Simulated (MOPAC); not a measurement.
**Polarizability calculation of ZnHF**

ZnHF, computed with PM6, closed shell (MOPAC 23.2.5).

The geometry comes from this level: GFN2-xTB.

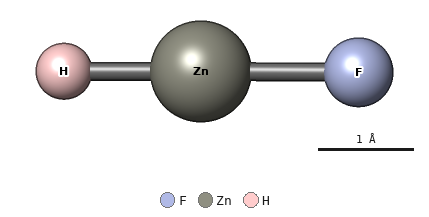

Figure 1. The structure (ball-and-stick view, seen on its broad side). Sticks mark near contacts. Bond lengths as drawn: F–Zn 1.67 Å and H–Zn 1.45 Å.

The input (calc.mop)
```
1SCF POLAR(E=(0.0)) SINGLET PM6 THREADS=1 AUX(PRECISION=6)
FHZn charge 0

F     -1.269770     0.743230    -0.610620
Zn     0.059230    -0.032330     0.028750
H      1.210540    -0.710900     0.581870
```

Run on 1 thread of Arm Neoverse V1, 24 GiB of memory available, shared host.

Launched with:
```bash
mopac calc.mop
```

Output
```
MOPAC v23.2.5
PM6 CALCULATION RESULTS

 *  POLAR      - CALCULATE FIRST, SECOND AND THIRD-ORDER POLARIZABILITIES
 *  1SCF       - DO 1 SCF AND THEN STOP
1SCF POLAR(E=(0.0)) SINGLET PM6 THREADS=1 AUX(PRECISION=6)
 FHZn charge 0

   ATOM   CHEMICAL          X               Y               Z
  NUMBER   SYMBOL      (ANGSTROMS)     (ANGSTROMS)     (ANGSTROMS)

     1       F         -1.26977000  *   0.74323000  *  -0.61062000  *
     2      Zn          0.05923000  *  -0.03233000  *   0.02875000  *
     3       H          1.21054000  *  -0.71090000  *   0.58187000  *

          CARTESIAN COORDINATES

    NO.       ATOM           X           Y           Z

     1         F         -1.2698      0.7432     -0.6106
     2        Zn          0.0592     -0.0323      0.0288
     3         H          1.2105     -0.7109      0.5819

           Empirical Formula: H F Zn  =     3 atoms

      MOLECULAR POINT GROUP   :   C*v

 SINGLET STATE CALCULATION

      RHF CALCULATION, NO. OF DOUBLY OCCUPIED LEVELS = 5

 -------------------------------------------------------------------------------
 1SCF POLAR(E=(0.0)) SINGLET PM6 THREADS=1 AUX(PRECISION=6)
 FHZn charge 0

     1SCF WAS SPECIFIED, SO BFGS WAS NOT USED
     SCF FIELD WAS ACHIEVED

                              PM6 CALCULATION

          FINAL HEAT OF FORMATION =        -53.60989 KCAL/MOL =    -224.30380 KJ/MOL

          COSMO AREA              =         60.30 SQUARE ANGSTROMS
          COSMO VOLUME            =         38.94 CUBIC ANGSTROMS

          IONIZATION POTENTIAL    =         13.075243 EV
          HOMO LUMO ENERGIES (EV) =        -13.075 -0.355
          NO. OF FILLED LEVELS    =          5
          MOLECULAR WEIGHT        =         85.3863         POINT GROUP:  C*v

          MOLECULAR DIMENSIONS (Angstroms)

            Atom       Atom       Distance
            H     3    F     1     3.11263
           Zn     2    H     3     0.00328
           Zn     2    F     1     0.00000

          SCF CALCULATIONS        =          1

          WALL-CLOCK TIME         =      0.008 SECONDS
          COMPUTATION TIME        =      0.007 SECONDS

   ATOM   CHEMICAL          X               Y               Z
  NUMBER   SYMBOL      (ANGSTROMS)     (ANGSTROMS)     (ANGSTROMS)

     1       F         -1.26977000  *   0.74323000  *  -0.61062000  *
     2      Zn          0.05923000  *  -0.03233000  *   0.02875000  *
     3       H          1.21054000  *  -0.71090000  *   0.58187000  *

                             CARTESIAN COORDINATES

   1    F       -1.269770000     0.743230000    -0.610620000
   2   Zn        0.059230000    -0.032330000     0.028750000
   3    H        1.210540000    -0.710900000     0.581870000

           Empirical Formula: H F Zn  =     3 atoms

      MOLECULAR POINT GROUP   :   C*v

                  EIGENVALUES
 -37.99819 -16.78448 -13.59894 -13.59894 -13.07524  -0.35463  -0.35459   1.93627
   5.16316

              NET ATOMIC CHARGES AND DIPOLE CONTRIBUTIONS

  ATOM NO.   TYPE          CHARGE      No. of ELECS.   s-Pop       p-Pop
    1          F          -0.404911        7.4049     1.93639     5.46852
    2         Zn           0.151107        1.8489     1.25197     0.59693
    3          H           0.253804        0.7462     0.74620
 DIPOLE           X         Y         Z       TOTAL
 POINT-CHG.     3.988    -2.336     1.918     5.004
 HYBRID        -1.069     0.632    -0.513     1.344
 SUM            2.919    -1.704     1.404     3.660

          ATOMIC ORBITAL ELECTRON POPULATIONS

     Atom    s        px        py        pz
    1  F   1.93639   1.72833   1.85938   1.88081
    2 Zn   1.25197   0.31286   0.15541   0.12865
    3  H   0.74620

 ENERGY OF "REORIENTED" SYSTEM WITHOUT FIELD:      -53.6098948221

  NFREQ=  1  IWFLB=  0  IBET=  1  IGAM=  1
  ATOL= 0.10000D-02  BTOL= 0.10000D-02    MAXITU=  500    MAXITA=  150

 CALCULATION OF STATIC FIELD QUANTITIES

 +++++ ALPHA AT       0.00000 EV.

                           COMPONENTS OF ALPHA

                     *X           *Y           *Z
           *=X:      17.0195      -2.0294       6.3335
           *=Y:      -5.7003      12.6748       1.6965
           *=Z:       4.6798      -3.4773      11.6124

  ISOTROPIC AVERAGE ALPHA =      13.76888 A.U. =      2.04034 ANG.**3

 +++++ BETA (SECOND HARMONIC GENERATION) AT       0.00000 EV.

                              COMPONENTS OF BETA
            *XX         *XY         *YY         *XZ         *YZ         *ZZ
   *=X   -39.69004    55.42393   -17.21857   -21.88033    34.05173    -6.28513
   *=Y    38.51546   -12.70318    -9.28214    30.20919   -15.80756    16.19336
   *=Z   -31.80032    21.27071    -1.00193     0.73779     7.32881     9.17356

 AVERAGE BETAX(SHG) VALUE AT   0.00000 EV =        -33.3009 a.u. = -0.287701E-30 ESU
 AVERAGE BETAY(SHG) VALUE AT   0.00000 EV =         30.4736 a.u. =  0.263274E-30 ESU
 AVERAGE BETAZ(SHG) VALUE AT   0.00000 EV =        -16.1315 a.u. = -0.139367E-30 ESU

 AVERAGE BETA (SHG) VALUE AT   0.00000 EV =         47.9355 a.u. =  0.414135E-30 ESU
   (1 a.u. = 8.639418X10-33 esu)

 +++++ ALPHA AT       0.00000 EV.

                           COMPONENTS OF ALPHA

                     *X           *Y           *Z
           *=X:      16.3753      -2.3124       6.2496
           *=Y:      -5.1390      12.7130       1.6805
           *=Z:       6.3980      -3.3213      11.6594

  ISOTROPIC AVERAGE ALPHA =      13.58257 A.U. =      2.01273 ANG.**3

 GAMMA (THIRD HARMONIC GENERATION) AT    0.00000 EV.

 GAMMA(X,X,X,X) =          1175.29605
 GAMMA(Y,Y,Y,Y) =           136.05388
 GAMMA(Z,Z,Z,Z) =           130.30025
 GAMMA(X,X,Y,Y) =           228.76551
 GAMMA(X,X,Z,Z) =           250.15486
 GAMMA(Y,Y,X,X) =           564.84559
 GAMMA(Y,Y,Z,Z) =            35.39636
 GAMMA(Z,Z,X,X) =           627.48237
 GAMMA(Z,Z,Y,Y) =            16.61985

 AVERAGE GAMMA VALUE AT    0.00000 =           632.98294 a.u. =          318.81468 ESU (X10-39)

 *                    *
 * JOB ENDED NORMALLY *
 *                    *

 TOTAL JOB TIME:             0.02 SECONDS

 == MOPAC DONE ==
```

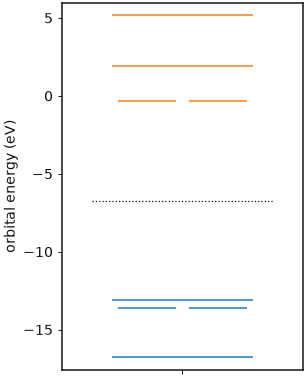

Figure 2. Orbital energies near the frontier; the dotted line parts filled from empty levels, and levels within 0.02 eV of each other stand side by side. Highest filled −13.08 eV, lowest empty −0.35 eV, 12.73 eV apart.

Results in brief

| quantity | value |
| --- | --- |
| outcome | converged |
| heat of formation | −53.61 kcal/mol |
| basis functions | 9 |
| HOMO | −13.07 eV |
| LUMO | −0.35 eV |
| dipole moment | 3.66 D |
| peak memory | 0.12 GiB |

Notes

MOPAC's energies along a path are heats of formation.
